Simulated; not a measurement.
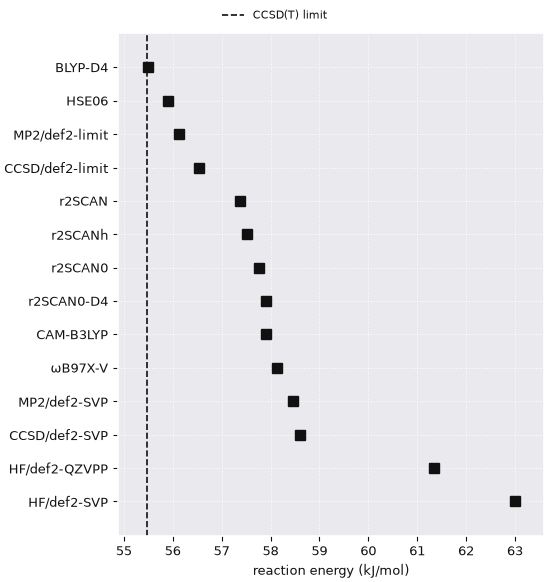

Electronic reaction energy of BSiNH₄S (SB1N[SiH2]1) + ZrClF₃ ([F][Zr]([F])([F])[Cl]) → BSiNH₃Cl (ClB1N[SiH2]1) + ZrHSF₃ ([F][Zr]([F])([F])[SH]) (SMILES in brackets) at several levels (functionals in def2-TZVPP unless a basis is named), isolated molecules at PBE0-D4 triple-zeta geometries, minima by their frequencies, no zero-point or thermal terms. The line is frozen-core CCSD(T) at the basis limit (MP2 extrapolated from triple and quadruple zeta, plus CCSD(T) less MP2 in a smaller set). No dispersion term is added to HSE06, r2SCAN, r2SCANh, r2SCAN0 and CAM-B3LYP. The distance of MP2/def2-SVP, CCSD/def2-SVP and HF/def2-SVP to the limit includes basis error. Core potentials past Kr.

What do zero-point energy and temperature add?

Answer. Zero-point change −3.4 kJ/mol; at 298.15 K and 1 bar the CCSD(T) limit plus thermal terms gives an enthalpy of reaction of 53.7 and a free energy of 45.7 kJ/mol (harmonic PBE0-D4 modes, ideal gas).

What range do the values span, the line included?

Answer. From 55.5 kJ/mol (CCSD(T) limit) to 63.0 kJ/mol (HF/def2-SVP).

Caveats: outer-core shells are correlated without core-valence functions, which makes the correlated values less sure.
